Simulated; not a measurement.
# Run report: HIO (charge +1), geometry relaxation

System: HIO (hypoiodous acid), charge +1, multiplicity 2.
Method: r2SCAN/def2-TZVP, UKS, core potentials def2-TZVP.

The geometry was optimised with r2SCAN/def2-TZVP. Figures and captions count atoms from 1; the log counts them from 0 in places.

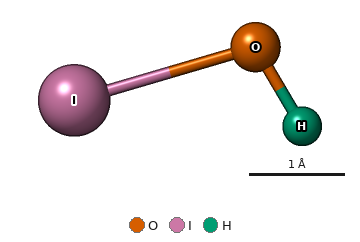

Fig. 1: The input geometry (ball-and-stick view, seen on its broad side).

## Input
```yaml
crystal:
  periodic: [false, false, false]
  atoms:
    - {symbol: O, position_ang: [-0.383397, -0.475144, -0.258086]}
    - {symbol: I, position_ang: [1.252704, 0.134038, 0.700495]}
    - {symbol: H, position_ang: [-0.869317, 0.341106, -0.442399]}
basis:
  gaussian: {orbitals: def2-TZVP}
total_charge: 1
magnetization: {spin_polarized: true, initial_magnetization: 1}
hamiltonian: {xc: {name: r2SCAN}}
relax: {}
```

Run on 1 thread of Intel Xeon @ 2.60GHz (Ice Lake), 24 GiB of memory available, shared host.

Run as:
```bash
dft run job.yaml --threads 1 --pin off --max-ram 3480MiB --events-out events.jsonl --progress --plain --runs-dir runs
```

## Log
```
The last accepted step is kept in runs//last_step.txt (removed where the run ends without a failure and the disk answers)
Functional definition: r2SCAN
  name "r2SCAN"
  parameter k0 = 0.174
  parameter k1 = 0.065
  parameter a1 = 4.9479
  exchange = r2scan_x(k0 = k0, k1 = k1, a1 = a1)
  correlation = r2scan_c
562 factors; their error is unknown
mean field evaluation 1: about -10136.0405 eV, gradient 7.5e1 eV
mean field evaluation 2: about -9995.2411 eV, gradient 1.6e2 eV
mean field evaluation 4: about -10154.7992 eV, gradient 2.1e1 eV
mean field evaluation 8: about -10156.6740 eV, gradient 7.4e-2 eV
mean field evaluation 16: about -10156.6589 eV, gradient 5.0e-4 eV
mean field evaluation 32: about -10156.0906 eV, gradient 3.0e-3 eV
mean field -10156.65890259 eV, -373.2503302395 hartree, gradient 2.0e-5 eV, S^2 0.754616; 4 other end points of the search recorded, 0 dependent functions left out
the calculation of the forces begins
reference -10156.65891275 eV, -373.2503306128 hartree; 17, 16 occupied and 70, 71 virtual orbitals, 562 factors
relax step   1: F+E_penalty+E_count = -10156.65890259 eV  Δ(F+E_penalty+E_count) = +0.000e0 eV  max|allowed force component| = 1.933e0 eV/Å  Δτ_max = 0.0000 Å  (116 SCF iters, accepted)
these checks for a lower state are left out or cut short: starts, cluster_reference, orbital_swaps, neighbouring_geometries, increment
562 factors; their error is unknown
mean field -10156.75906952 eV, -373.2540113064 hartree, gradient 1.9e-5 eV, S^2 0.754662; 0 other end points of the search recorded, 0 dependent functions left out
the calculation of the forces begins
reference -10156.75907970 eV, -373.2540116803 hartree; 17, 16 occupied and 70, 71 virtual orbitals, 562 factors
relax step   2: F+E_penalty+E_count = -10156.75906952 eV  Δ(F+E_penalty+E_count) = -1.002e-1 eV  max|allowed force component| = 2.110e-1 eV/Å  Δτ_max = 0.0496 Å  (38 SCF iters, accepted)
these checks for a lower state are left out or cut short: starts, cluster_reference, orbital_swaps, neighbouring_geometries, increment
562 factors; their error is unknown
mean field -10156.76158033 eV, -373.2541035770 hartree, gradient 2.7e-5 eV, S^2 0.754670; 0 other end points of the search recorded, 0 dependent functions left out
the calculation of the forces begins
reference -10156.76159052 eV, -373.2541039514 hartree; 17, 16 occupied and 70, 71 virtual orbitals, 562 factors
relax step   3: F+E_penalty+E_count = -10156.76158033 eV  Δ(F+E_penalty+E_count) = -2.511e-3 eV  max|allowed force component| = 3.040e-2 eV/Å  Δτ_max = 0.0147 Å  (39 SCF iters, accepted)
these checks for a lower state are left out or cut short: starts, cluster_reference, orbital_swaps, neighbouring_geometries, increment
562 factors; their error is unknown
mean field evaluation 64: about -10156.7744 eV, gradient 1.4e-4 eV
mean field -10156.76161419 eV, -373.2541048213 hartree, gradient 2.4e-5 eV, S^2 0.754668; 0 other end points of the search recorded, 0 dependent functions left out
the calculation of the forces begins
reference -10156.76162438 eV, -373.2541051956 hartree; 17, 16 occupied and 70, 71 virtual orbitals, 562 factors
relax step   4: F+E_penalty+E_count = -10156.76161419 eV  Δ(F+E_penalty+E_count) = -3.386e-5 eV  max|allowed force component| = 7.515e-3 eV/Å  Δτ_max = 0.0017 Å  (42 SCF iters, accepted)
562 factors; their error is unknown
mean field evaluation 96: about -10156.7616 eV, gradient 2.9e-5 eV
```

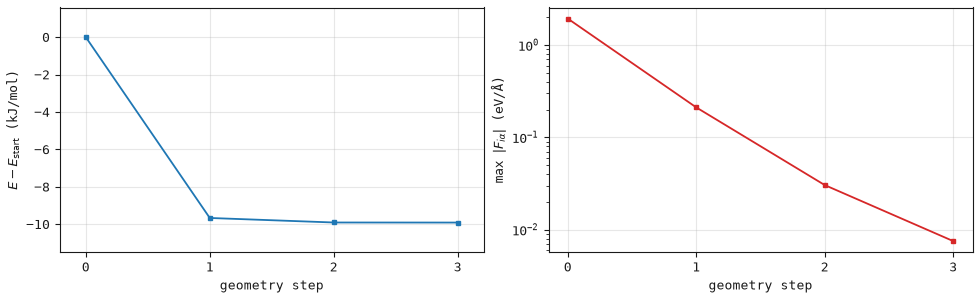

Fig. 2: Progress of the relaxation, step by step (the first geometry is step 0 here and step 1 in the log).

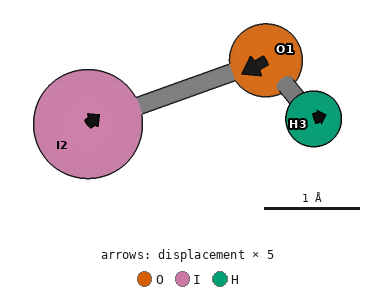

Fig. 3: The starting structure with the displacements as black arrows, magnified 5 times (ball-and-stick view, seen at a tilt). The two geometries are laid on each other by the best rigid fit. Over 3 geometry steps the energy falls by 9.91 kJ/mol. The largest force component goes from 1.9 to 0.0075 eV/Å. The largest move after the best rigid fit is that of O1, 0.062 Å. By element the largest moves are O 0.062 Å, I 0.034 Å, H 0.029 Å. Among the contacts that change: O1–I2 1.992 → 1.900 Å, O1–H3 0.968 → 0.982 Å. Among the angles that change: I2–O1–H3 104.3° → 110.3°. (Atoms are counted from 1 in the order of the input.)

```
mean field -10156.76161419 eV, -373.2541048213 hartree, gradient 2.4e-5 eV, S^2 0.754668; 5 other end points of the search recorded, 0 dependent functions left out
the calculation of the forces begins
reference -10156.76162438 eV, -373.2541051956 hartree; 17, 16 occupied and 70, 71 virtual orbitals, 562 factors
Total energy: -10156.76162438 eV, -373.2541051956 hartree
Atom 0 at    -0.337818    -0.444485    -0.230004 Å, force    -0.007515     0.005953    -0.003522 eV/Å
Atom 1 at     1.231228     0.111705     0.686469 Å, force     0.003937     0.000783     0.002238 eV/Å
Atom 2 at    -0.893419     0.332780    -0.456455 Å, force     0.003578    -0.006736     0.001284 eV/Å
Dipole moment:    -0.178040     0.288790    -0.068567 e Å
```

## Trajectory as extended XYZ (Å, eV, eV/Å), 4 frames, from step=1 to step=4
```
3
Properties=species:S:1:pos:R:3:forces:R:3 step=1 energy=-10156.65890
O    -0.3834   -0.4751   -0.2581    1.9331   0.1433   1.0746
I     1.2527    0.1340    0.7005   -1.3939  -0.6404  -0.8289
H    -0.8693    0.3411   -0.4424   -0.5392   0.4971  -0.2457
3
Properties=species:S:1:pos:R:3:forces:R:3 step=2 energy=-10156.75907
O    -0.3448   -0.4542   -0.2348    0.2110   0.1327   0.1291
I     1.2277    0.1170    0.6851   -0.1060  -0.1019  -0.0684
H    -0.8828    0.3372   -0.4502   -0.1050  -0.0308  -0.0607
3
Properties=species:S:1:pos:R:3:forces:R:3 step=3 energy=-10156.76158
O    -0.3374   -0.4439   -0.2297   -0.0163   0.0225  -0.0067
I     1.2323    0.1113    0.6870   -0.0141   0.0015  -0.0076
H    -0.8949    0.3326   -0.4573    0.0304  -0.0240   0.0143
3
Properties=species:S:1:pos:R:3:forces:R:3 step=4 energy=-10156.76161
O    -0.3378   -0.4445   -0.2300   -0.0075   0.0060  -0.0035
I     1.2312    0.1117    0.6865    0.0039   0.0008   0.0022
H    -0.8934    0.3328   -0.4565    0.0036  -0.0067   0.0013
```

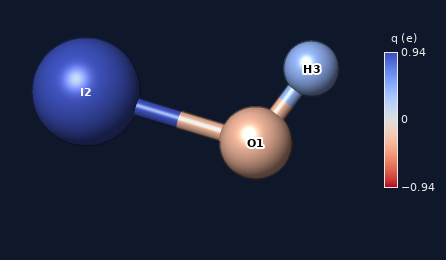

Fig. 4: Mulliken charges, as the colour of each atom (ball-and-stick view, seen at a tilt; atoms are numbered from 1 in the order of the input). By element: O −0.30, I +0.89 and H +0.40 e.

## Summary

| quantity | value |
| --- | --- |
| outcome | converged |
| total energy | −373.254105 hartree |
| basis functions | 87 |
| largest force | 0.010 eV/Å |
| ⟨S²⟩ | 0.755 |
| SCF solution under orbital rotations | stable |
| wall time | 23 s |
| peak memory | 0.19 GiB |
